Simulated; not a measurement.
## HfN2H4ClF: molecular dynamics (part 1 of 2)

HfN2H4ClF, computed with RKS PBE-D4/def2-SVP.

One setting was made poor on purpose. It belongs to a series of runs on one base structure; here: dynamics from the start.

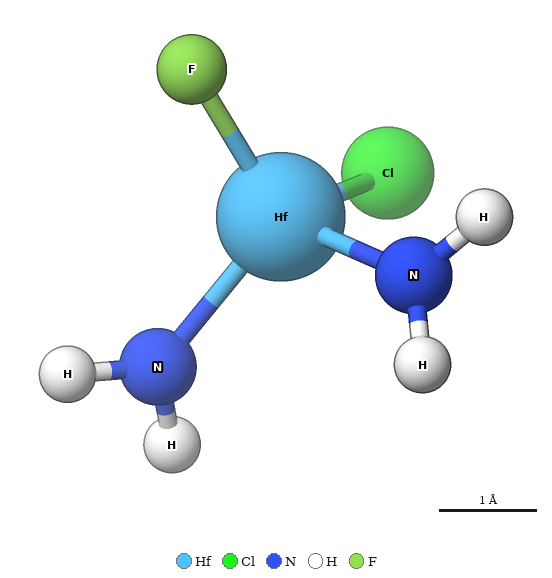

**Figure 1.** The structure as given in the input (ball-and-stick view, seen at a tilt). Sticks mark near contacts.

**The input**
```yaml
crystal:
  periodic: [false, false, false]
  atoms:
    - { symbol: Hf, position_ang: [-0.009184, 0.011001, 0.022312] }
    - { symbol: Cl, position_ang: [0.131179, 0.064621, 2.406765] }
    - { symbol: "N", position_ang: [1.8754, 0.02699, -0.734171] }
    - { symbol: H, position_ang: [2.544427, -0.747117, -0.632613] }
    - { symbol: H, position_ang: [2.324238, 0.768069, -1.282638] }
    - { symbol: "N", position_ang: [-0.884457, 1.697224, -0.68197] }
    - { symbol: H, position_ang: [-1.564018, 1.757012, -1.450001] }
    - { symbol: H, position_ang: [-0.797007, 2.62963, -0.258709] }
    - { symbol: F, position_ang: [-0.923878, -1.54743, -0.649974] }
basis:
  gaussian: { orbitals: def2-SVP }
hamiltonian:
  xc: pbe
  dispersion: d4
md:
  timestep: 2.5
  n_steps: 40
  ensemble: nvt_langevin
  temperature: 300.0
  initial_velocities: maxwell_boltzmann
  seed: 468889
  friction: 0.05
```

Machine: 4 threads of Arm Neoverse V1, 24 GiB of memory available, shared host.

Run as:
```bash
dft run input.yaml --threads 4 --pin off --max-ram 5120MiB --backend cpu --events-out ev --progress --plain --runs-dir out
```

**The program's output**
```
Engine: dft, aarch64-unknown-linux-gnu
Functional definition: PBE
  parameter kappa = 0.804
  parameter beta = 0.06672455060314922
  exchange = pbe_x(kappa = kappa, mu = beta*pi^2/3)
  correlation = pbe_c(beta = beta)
1233 factors; their error is unknown
mean field evaluation 1: about -19560.5778 eV, gradient 9.7e1 eV
mean field evaluation 2: about -19425.5104 eV, gradient 2.4e2 eV
mean field evaluation 4: about -19578.5523 eV, gradient 1.7e1 eV
mean field evaluation 8: about -19579.2847 eV, gradient 1.6e-1 eV
mean field evaluation 16: about -19579.1867 eV, gradient 1.9e-3 eV
mean field -19579.18665658 eV, -719.5218383798 hartree, gradient 7.4e-5 eV, S^2 0.000000; 0 other end points of the search recorded, 0 dependent functions left out
the calculation of the forces begins
reference -19579.18673629 eV, -719.5218413094 hartree; 28, 28 occupied and 84, 84 virtual orbitals, 1233 factors
md step     0: t =     0.00 fs  T =   266.7 K  F+E_penalty+E_count = -19579.36435017 eV  E_kin = 0.310224 eV  (28 SCF iters)
these checks for a lower state are left out or cut short: starts, cluster_reference, orbital_swaps, neighbouring_geometries, increment
1233 factors; their error is unknown
mean field -19579.00049869 eV, -719.5149972037 hartree, gradient 7.3e-6 eV, S^2 0.000000; 0 other end points of the search recorded, 0 dependent functions left out
[... from here on the field's lines of each further geometry are left out, up to the last ...]
md step     1: t =     2.50 fs  T =   264.6 K  F+E_penalty+E_count = -19579.17924509 eV  E_kin = 0.307790 eV  (30 SCF iters, 5 dispersion substeps)
md step     2: t =     5.00 fs  T =   355.6 K  F+E_penalty+E_count = -19579.18375896 eV  E_kin = 0.413701 eV  (35 SCF iters, 5 dispersion substeps)
md step     3: t =     7.50 fs  T =   350.8 K  F+E_penalty+E_count = -19579.25163551 eV  E_kin = 0.408106 eV  (29 SCF iters, 7 dispersion substeps)
md step     4: t =    10.00 fs  T =   293.9 K  F+E_penalty+E_count = -19579.01625233 eV  E_kin = 0.341882 eV  (38 SCF iters, 7 dispersion substeps)
md step     5: t =    12.50 fs  T =   247.6 K  F+E_penalty+E_count = -19579.03765422 eV  E_kin = 0.288080 eV  (37 SCF iters, 7 dispersion substeps)
md step     6: t =    15.00 fs  T =   294.9 K  F+E_penalty+E_count = -19579.10537534 eV  E_kin = 0.343126 eV  (29 SCF iters, 7 dispersion substeps)
md step     7: t =    17.50 fs  T =   202.1 K  F+E_penalty+E_count = -19578.95253085 eV  E_kin = 0.235143 eV  (37 SCF iters, 7 dispersion substeps)
md step     8: t =    20.00 fs  T =   235.2 K  F+E_penalty+E_count = -19579.00400393 eV  E_kin = 0.273567 eV  (36 SCF iters, 7 dispersion substeps)
md step     9: t =    22.50 fs  T =   283.0 K  F+E_penalty+E_count = -19579.03755544 eV  E_kin = 0.329207 eV  (30 SCF iters, 7 dispersion substeps)
md step    10: t =    25.00 fs  T =   199.8 K  F+E_penalty+E_count = -19578.90036219 eV  E_kin = 0.232408 eV  (38 SCF iters, 7 dispersion substeps)
md step    11: t =    27.50 fs  T =   302.6 K  F+E_penalty+E_count = -19579.04222488 eV  E_kin = 0.352017 eV  (37 SCF iters, 7 dispersion substeps)
md step    12: t =    30.00 fs  T =   324.8 K  F+E_penalty+E_count = -19579.05495157 eV  E_kin = 0.377831 eV  (30 SCF iters, 7 dispersion substeps)
md step    13: t =    32.50 fs  T =   222.7 K  F+E_penalty+E_count = -19578.94676614 eV  E_kin = 0.259087 eV  (38 SCF iters, 7 dispersion substeps)
md step    14: t =    35.00 fs  T =   281.6 K  F+E_penalty+E_count = -19579.07723851 eV  E_kin = 0.327574 eV  (31 SCF iters, 7 dispersion substeps)
md step    15: t =    37.50 fs  T =   271.2 K  F+E_penalty+E_count = -19579.05171971 eV  E_kin = 0.315533 eV  (29 SCF iters, 7 dispersion substeps)
md step    16: t =    40.00 fs  T =   243.8 K  F+E_penalty+E_count = -19578.91338080 eV  E_kin = 0.283588 eV  (50 SCF iters, 7 dispersion substeps)
md step    17: t =    42.50 fs  T =   314.2 K  F+E_penalty+E_count = -19578.96841680 eV  E_kin = 0.365542 eV  (36 SCF iters, 7 dispersion substeps)
md step    18: t =    45.00 fs  T =   321.3 K  F+E_penalty+E_count = -19579.08193408 eV  E_kin = 0.373728 eV  (30 SCF iters, 7 dispersion substeps)
md step    19: t =    47.50 fs  T =   240.9 K  F+E_penalty+E_count = -19578.85394685 eV  E_kin = 0.280254 eV  (38 SCF iters, 7 dispersion substeps)
md step    20: t =    50.00 fs  T =   265.2 K  F+E_penalty+E_count = -19578.91926642 eV  E_kin = 0.308516 eV  (36 SCF iters, 7 dispersion substeps)
md step    21: t =    52.50 fs  T =   371.1 K  F+E_penalty+E_count = -19579.05695332 eV  E_kin = 0.431771 eV  (30 SCF iters, 7 dispersion substeps)
md step    22: t =    55.00 fs  T =   231.5 K  F+E_penalty+E_count = -19578.57874420 eV  E_kin = 0.269300 eV  (37 SCF iters, 7 dispersion substeps)
md step    23: t =    57.50 fs  T =   449.7 K  F+E_penalty+E_count = -19578.45576933 eV  E_kin = 0.523141 eV  (35 SCF iters, 7 dispersion substeps)
md step    24: t =    60.00 fs  T =   447.9 K  F+E_penalty+E_count = -19578.27792684 eV  E_kin = 0.521084 eV  (29 SCF iters, 7 dispersion substeps)
md step    25: t =    62.50 fs  T =   675.9 K  F+E_penalty+E_count = -19579.11949104 eV  E_kin = 0.786350 eV  (35 SCF iters, 7 dispersion substeps)
md step    26: t =    65.00 fs  T =  2146.5 K  F+E_penalty+E_count = -19576.91891276 eV  E_kin = 2.497078 eV  (37 SCF iters, 7 dispersion substeps)
md step    27: t =    67.50 fs  T =  7742.4 K  F+E_penalty+E_count = -19574.80093424 eV  E_kin = 9.007085 eV  (71 SCF iters, 15 dispersion substeps)
md step    28: t =    70.00 fs  T =  4680.8 K  F+E_penalty+E_count = -19572.99076491 eV  E_kin = 5.445344 eV  (55 SCF iters, 25 dispersion substeps)
md step    29: t =    72.50 fs  T =  3494.9 K  F+E_penalty+E_count = -19572.53153038 eV  E_kin = 4.065700 eV  (50 SCF iters, 25 dispersion substeps)
md step    30: t =    75.00 fs  T =  2387.7 K  F+E_penalty+E_count = -19572.36751573 eV  E_kin = 2.777702 eV  (55 SCF iters, 25 dispersion substeps)
md step    31: t =    77.50 fs  T =  1703.8 K  F+E_penalty+E_count = -19572.42882429 eV  E_kin = 1.982120 eV  (56 SCF iters, 25 dispersion substeps)
md step    32: t =    80.00 fs  T =  1130.6 K  F+E_penalty+E_count = -19572.34401228 eV  E_kin = 1.315324 eV  (53 SCF iters, 25 dispersion substeps)
md step    33: t =    82.50 fs  T =   967.9 K  F+E_penalty+E_count = -19572.43809273 eV  E_kin = 1.126007 eV  (51 SCF iters, 23 dispersion substeps)
md step    34: t =    85.00 fs  T =   825.1 K  F+E_penalty+E_count = -19572.46239040 eV  E_kin = 0.959883 eV  (61 SCF iters, 23 dispersion substeps)
md step    35: t =    87.50 fs  T =   654.1 K  F+E_penalty+E_count = -19572.45226415 eV  E_kin = 0.760908 eV  (55 SCF iters, 23 dispersion substeps)
md step    36: t =    90.00 fs  T =   670.3 K  F+E_penalty+E_count = -19572.50012155 eV  E_kin = 0.779736 eV  (59 SCF iters, 23 dispersion substeps)
md step    37: t =    92.50 fs  T =   558.3 K  F+E_penalty+E_count = -19572.45445634 eV  E_kin = 0.649449 eV  (61 SCF iters, 23 dispersion substeps)
md step    38: t =    95.00 fs  T =   583.3 K  F+E_penalty+E_count = -19572.57271364 eV  E_kin = 0.678581 eV  (658 SCF iters, 23 dispersion substeps)
md step    39: t =    97.50 fs  T =   457.6 K  F+E_penalty+E_count = -19572.55425438 eV  E_kin = 0.532372 eV  (98 SCF iters, 23 dispersion substeps)
the calculation of the forces begins
reference -19572.40455710 eV, -719.2726008210 hartree; 28, 28 occupied and 84, 84 virtual orbitals, 1233 factors
1233 factors; their error is unknown
mean field evaluation 608: about -19572.4951 eV, gradient 1.7e-4 eV
mean field evaluation 640: about -19559.1012 eV, gradient 3.7e1 eV
mean field evaluation 672: about -19570.7980 eV, gradient 1.7e1 eV
mean field -19572.40446610 eV, -719.2725974770 hartree, gradient 1.5e-5 eV, S^2 0.000000; 8 other end points of the search recorded, 0 dependent functions left out
the calculation of the forces begins
reference -19572.40455710 eV, -719.2726008210 hartree; 28, 28 occupied and 84, 84 virtual orbitals, 1233 factors
md step    40: t =   100.00 fs  T =   445.4 K  F+E_penalty+E_count = -19572.56814576 eV  E_kin = 0.518147 eV  (346 SCF iters, 23 dispersion substeps)
```

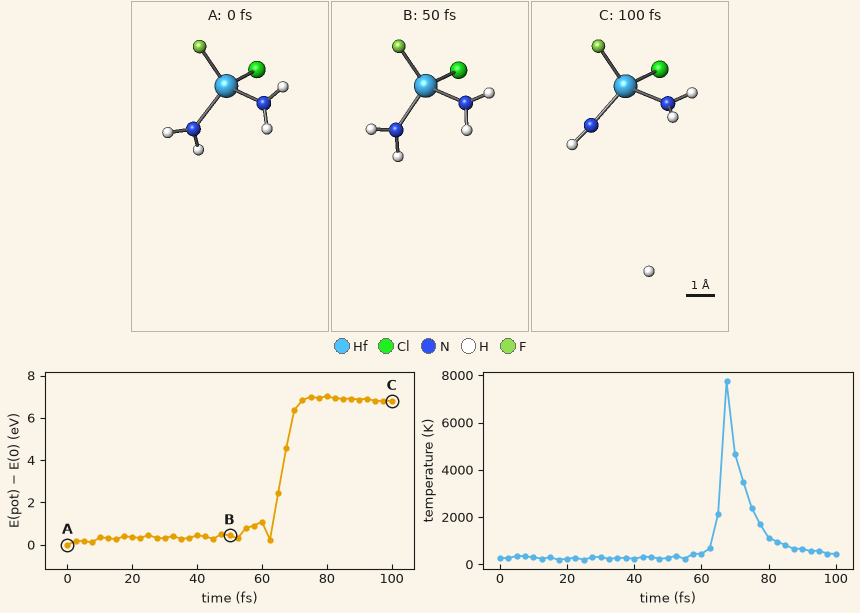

**Figure 2.** Frames of the molecular dynamics (ball-and-stick, seen at a tilt) above the curves, on which the letters mark them. The trajectory kept here has 41 frames over 100 fs. The temperature starts at 267 K, ranges from 200 to 7742 K and averages 1471 K over the second half. The potential energy ends 6.796 eV above its first value. After an unweighted best fit of the last frame on the first, the root-mean-square displacement is 1.81 Å, and H8 has moved furthest (4.86 Å).

```
Total energy: -19572.56823675 eV, -719.2786159374 hartree
Atom 0 at    -0.113359     0.067015     0.057920 Å, force    -0.221102    -1.440572    -1.238465 eV/Å
Atom 1 at     0.173273    -0.258399     2.425905 Å, force    -0.131613     0.146124     0.034301 eV/Å
Atom 2 at     1.893980     0.229018    -0.514155 Å, force    -0.093009     0.168327    -0.297130 eV/Å
Atom 3 at     2.511846    -0.191568     0.182876 Å, force     0.414195    -0.035702     0.339026 eV/Å
Atom 4 at     2.494618     0.497139    -1.316829 Å, force    -0.565797    -0.125639     0.206722 eV/Å
Atom 5 at    -0.901970     1.571638    -0.868857 Å, force     0.591588    -0.416992     0.682602 eV/Å
Atom 6 at    -1.374626     2.327983    -1.323630 Å, force    -0.556609     0.876423    -0.467463 eV/Å
Atom 7 at     0.434087     7.508904     3.113312 Å, force     0.000064    -0.001221    -0.000469 eV/Å
Atom 8 at    -0.981420    -1.441298    -0.905310 Å, force     0.562283     0.829251     0.740875 eV/Å
Dipole moment:     0.449517     0.420312    -0.233034 e Å
```

**Trajectory as extended XYZ (Å, eV, eV/Å), 41 frames, from step=0 to step=40**
```
9
Properties=species:S:1:pos:R:3:forces:R:3 step=0 time_fs=0.0 energy=-19579.36435 temperature=266.7
Hf   -0.0092    0.0110    0.0223   -0.0017   0.0034   0.0000
Cl    0.1312    0.0646    2.4068   -0.0009   0.0004  -0.0010
N     1.8754    0.0270   -0.7342    0.0165  -0.0052  -0.0070
H     2.5444   -0.7471   -0.6326   -0.0151   0.0172  -0.0027
H     2.3242    0.7681   -1.2826   -0.0026  -0.0130   0.0075
N    -0.8845    1.6972   -0.6820   -0.0086   0.0085  -0.0048
H    -1.5640    1.7570   -1.4500    0.0096   0.0038   0.0089
H    -0.7970    2.6296   -0.2587   -0.0012  -0.0117  -0.0029
F    -0.9239   -1.5474   -0.6500    0.0040  -0.0033   0.0019
9
Properties=species:S:1:pos:R:3:forces:R:3 step=1 time_fs=2.5 energy=-19579.17924 temperature=264.6
Hf   -0.0128    0.0118    0.0245    0.3962  -0.1655  -0.0455
Cl    0.1370    0.0530    2.4009   -0.0201   0.0121   0.1101
N     1.8808    0.0327   -0.7318    0.8811   0.0141  -0.3450
H     2.6066   -0.7299   -0.6462   -0.7664   0.8581  -0.1218
H     2.2882    0.8322   -1.2791   -0.2799  -0.8298   0.5021
N    -0.8708    1.6929   -0.6803   -0.0161  -3.0818  -1.2437
H    -1.5531    1.7886   -1.4181   -0.4938  -0.1624  -0.6566
H    -0.8155    2.5488   -0.2621    0.3911   3.5186   1.8551
F    -0.9297   -1.5324   -0.6558   -0.0922  -0.1634  -0.0548
9
Properties=species:S:1:pos:R:3:forces:R:3 step=2 time_fs=5.0 energy=-19579.18376 temperature=355.6
Hf   -0.0162    0.0121    0.0282    0.7897  -0.2319  -0.0320
Cl    0.1434    0.0378    2.3970   -0.0321   0.0141   0.2212
N     1.8899    0.0313   -0.7321   -1.3313  -0.1424   0.5862
H     2.6308   -0.6502   -0.6609    0.4915  -0.4771   0.0426
H     2.2108    0.8407   -1.2310    0.4842   0.7350  -0.5556
N    -0.8624    1.6843   -0.6832   -0.1322   2.8521   1.1957
H    -1.5682    1.7733   -1.4226   -0.0251   0.0106  -0.0755
H    -0.8219    2.6725   -0.1688   -0.0529  -2.4404  -1.2667
F    -0.9391   -1.5153   -0.6615   -0.1918  -0.3200  -0.1159
9
Properties=species:S:1:pos:R:3:forces:R:3 step=3 time_fs=7.5 energy=-19579.25164 temperature=350.8
Hf   -0.0194    0.0113    0.0319    0.9413  -0.1747  -0.0942
Cl    0.1509    0.0213    2.3971   -0.0496   0.0195   0.2521
N     1.8918    0.0273   -0.7279   -0.9871   0.8366   0.0079
H     2.6916   -0.5911   -0.6612    0.3482  -0.3008   0.0134
H     2.1506    0.8976   -1.2224    0.1754  -0.3553   0.0631
N    -0.8580    1.6955   -0.6804   -0.3214   1.6230   0.5572
H    -1.5778    1.7254   -1.4270    0.2958   0.1971   0.3286
H    -0.8207    2.6386   -0.1642   -0.1520  -1.4647  -0.9864
F    -0.9499   -1.5026   -0.6684   -0.2507  -0.3808  -0.1416
9
Properties=species:S:1:pos:R:3:forces:R:3 step=4 time_fs=10.0 energy=-19579.01625 temperature=293.9
Hf   -0.0234    0.0102    0.0352    1.0214   0.0027  -0.1798
Cl    0.1572    0.0054    2.4029   -0.0698   0.0195   0.1778
N     1.8925    0.0308   -0.7235    0.6866   0.5461  -0.2602
H     2.7754   -0.5616   -0.6513   -1.3543   0.8902  -0.1352
H     2.1070    0.9448   -1.2214    0.0662  -1.2258   0.5131
N    -0.8533    1.7180   -0.6768   -0.7161  -4.5499  -2.5989
H    -1.5929    1.6938   -1.4153    0.5608   0.2661   0.5710
H    -0.8086    2.5470   -0.2360    0.0736   4.4183   2.0492
F    -0.9588   -1.4954   -0.6761   -0.2684  -0.3674  -0.1368
9
Properties=species:S:1:pos:R:3:forces:R:3 step=5 time_fs=12.5 energy=-19579.03765 temperature=247.6
Hf   -0.0272    0.0086    0.0374    1.1643   0.2532  -0.1225
Cl    0.1645   -0.0100    2.4106   -0.0810   0.0043   0.0811
N     1.8987    0.0418   -0.7230   -0.7181  -0.9972   0.8821
H     2.7728   -0.5113   -0.6459   -0.5782   0.2482  -0.0304
H     2.0787    0.9086   -1.1901    0.5313   0.9712  -0.6877
N    -0.8497    1.7222   -0.6851    0.3731   2.5507   1.6929
H    -1.6013    1.6979   -1.3791   -0.1670   0.3118  -0.1384
H    -0.7990    2.7480   -0.1983   -0.2421  -2.9627  -1.5365
F    -0.9637   -1.4911   -0.6817   -0.2823  -0.3795  -0.1405
9
Properties=species:S:1:pos:R:3:forces:R:3 step=6 time_fs=15.0 energy=-19579.10537 temperature=294.9
Hf   -0.0302    0.0068    0.0390    1.1510   0.4739  -0.1892
Cl    0.1730   -0.0240    2.4154   -0.0901  -0.0053   0.0035
N     1.9001    0.0537   -0.7195   -2.6970   0.0033   0.8238
H     2.7321   -0.4700   -0.6267    1.3688  -1.0261   0.1867
H     2.0825    0.9073   -1.1984    0.4981   1.1883  -0.8062
N    -0.8425    1.7346   -0.6858   -0.3396   2.0018   0.8872
H    -1.6358    1.7316   -1.3573    0.3542   0.0608   0.2096
H    -0.8149    2.7457   -0.2441    0.0156  -2.3403  -0.9925
F    -0.9705   -1.4877   -0.6881   -0.2610  -0.3564  -0.1231
9
Properties=species:S:1:pos:R:3:forces:R:3 step=7 time_fs=17.5 energy=-19578.95253 temperature=202.1
Hf   -0.0338    0.0051    0.0412    0.9602   0.6103  -0.2951
Cl    0.1822   -0.0349    2.4191   -0.1042  -0.0100  -0.0451
N     1.8893    0.0654   -0.7084   -0.1878   1.0097  -0.2865
H     2.7657   -0.4782   -0.5951   -0.5313   0.2510  -0.0765
H     2.0965    0.9671   -1.2285   -0.0176  -1.1590   0.5477
N    -0.8371    1.7501   -0.6855   -0.9262  -5.5112  -2.4270
H    -1.6693    1.7628   -1.3179    0.5765  -0.3499   0.1821
H    -0.8343    2.6067   -0.3315    0.4394   5.4470   2.4777
F    -0.9791   -1.4859   -0.6966   -0.2089  -0.2879  -0.0772
9
Properties=species:S:1:pos:R:3:forces:R:3 step=8 time_fs=20.0 energy=-19579.00400 temperature=235.2
Hf   -0.0372    0.0039    0.0420    0.7225   0.6367  -0.2099
Cl    0.1912   -0.0424    2.4229   -0.1129  -0.0208  -0.0863
N     1.8771    0.0770   -0.6968   -0.2953   0.7027  -0.1126
H     2.7462   -0.4573   -0.5736   -0.2158  -0.0628   0.0175
H     2.1127    0.9632   -1.1938   -0.0338  -0.5628   0.2102
N    -0.8369    1.7457   -0.6972    0.3658   2.9746   1.9326
H    -1.6684    1.7745   -1.2702   -0.6742  -0.2386  -0.7084
H    -0.8420    2.8129   -0.2768    0.3771  -3.2418  -1.0241
F    -0.9841   -1.4886   -0.7054   -0.1335  -0.1873  -0.0191
9
Properties=species:S:1:pos:R:3:forces:R:3 step=9 time_fs=22.5 energy=-19579.03755 temperature=283.0
Hf   -0.0393    0.0028    0.0420    0.3210   0.7277  -0.1811
Cl    0.1991   -0.0498    2.4270   -0.1191  -0.0250  -0.1552
N     1.8618    0.0939   -0.6861   -0.5981  -0.8089   0.6522
H     2.7233   -0.4352   -0.5558    0.0321  -0.4443   0.1561
H     2.1371    0.9362   -1.1407    0.2861   1.3011  -0.7822
N    -0.8359    1.7573   -0.6964    0.0262   2.5768   1.5500
H    -1.6875    1.7812   -1.2587   -0.2970  -0.2943  -0.4492
H    -0.8364    2.8159   -0.3011    0.3997  -2.9523  -0.8267
F    -0.9878   -1.4912   -0.7159   -0.0508  -0.0808   0.0360
9
Properties=species:S:1:pos:R:3:forces:R:3 step=10 time_fs=25.0 energy=-19578.90036 temperature=199.8
Hf   -0.0410    0.0021    0.0425   -0.1974   0.8181  -0.2673
Cl    0.2045   -0.0570    2.4310   -0.1251  -0.0266  -0.2114
N     1.8442    0.1117   -0.6714    1.5012   0.2625  -0.2600
H     2.7311   -0.4386   -0.5372   -1.0477   0.1945   0.0029
H     2.1787    0.9881   -1.1319   -0.4231  -0.4633   0.1932
N    -0.8373    1.7777   -0.6883   -1.2673  -6.1022  -2.0722
H    -1.7207    1.7923   -1.2602    0.7505  -0.5265   0.2081
H    -0.8172    2.6544   -0.3965    0.7458   5.7667   2.2826
F    -0.9901   -1.4959   -0.7297    0.0632   0.0768   0.1241
9
Properties=species:S:1:pos:R:3:forces:R:3 step=11 time_fs=27.5 energy=-19579.04223 temperature=302.6
Hf   -0.0424    0.0035    0.0442   -0.5776   0.6429  -0.2475
Cl    0.2095   -0.0641    2.4359   -0.1275  -0.0301  -0.2409
N     1.8345    0.1310   -0.6554    1.7225   0.1730  -0.3034
H     2.7100   -0.4385   -0.5300   -1.0153   0.1945   0.0134
H     2.1910    1.0080   -1.0924   -0.4365  -0.3854   0.1427
N    -0.8434    1.7742   -0.6871   -0.0479   2.3132   1.0509
H    -1.7170    1.7963   -1.2390    0.1334  -0.2646  -0.0842
H    -0.7622    2.8520   -0.3765    0.1250  -2.9582  -0.5846
F    -0.9937   -1.5033   -0.7434    0.2239   0.3148   0.2536
9
Properties=species:S:1:pos:R:3:forces:R:3 step=12 time_fs=30.0 energy=-19579.05495 temperature=324.8
Hf   -0.0423    0.0051    0.0474   -0.8586   0.4885  -0.2792
Cl    0.2181   -0.0725    2.4412   -0.1365  -0.0266  -0.2853
N     1.8343    0.1479   -0.6368    0.4474  -0.5143   0.1373
H     2.6774   -0.4313   -0.5327   -0.2185  -0.1608   0.0575
H     2.1442    1.0209   -1.0407    0.1454   0.6776  -0.3990
N    -0.8460    1.7855   -0.6744    1.0521   2.0632   1.5598
H    -1.6982    1.7856   -1.2155   -0.7465  -0.1377  -0.6081
H    -0.7270    2.8634   -0.3901   -0.0578  -2.9285  -0.5497
F    -1.0004   -1.5084   -0.7521    0.3732   0.5387   0.3667
```

Time and hardware: the PBE-D4/def2-SVP dynamics run behind this (9 atoms in its input) took 81 s on 4 threads of Arm Neoverse V1. The machine was shared, so the time is rough. The program was a development build.
